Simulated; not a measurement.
# Ba on the Nb(110) surface

Ba atoms on one face of a Nb(110) slab of four planes, one for every four atoms of the outermost plane. The atoms were relaxed with PBE. Deeper planes are drawn paler.

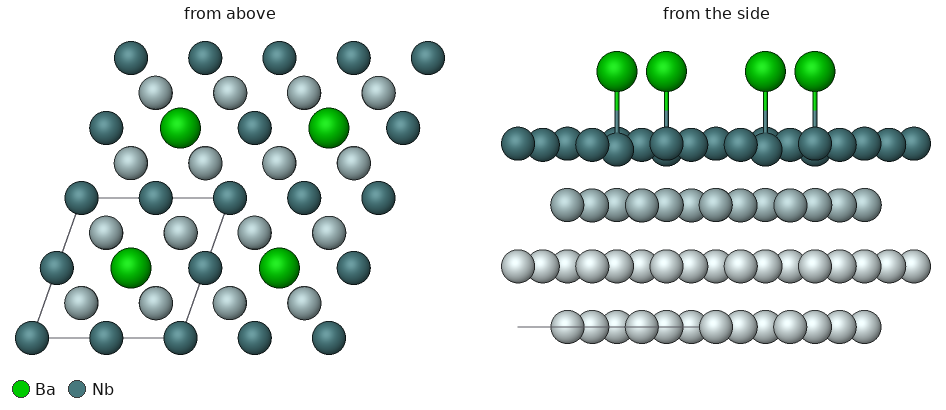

Each Ba sits on top of one atom, 2.86 Å above the outermost plane of Nb, with Ba–Nb distances of 3.01 Å. Whether another site would be lower in energy isn't told by this run.

Run time: 9.9 min on 4 threads of Arm Neoverse V2, shared host (relaxation of atoms and DOS, PBE, BaNb16, 17 atoms, k-mesh 6×6×1, cutoff 420 eV).
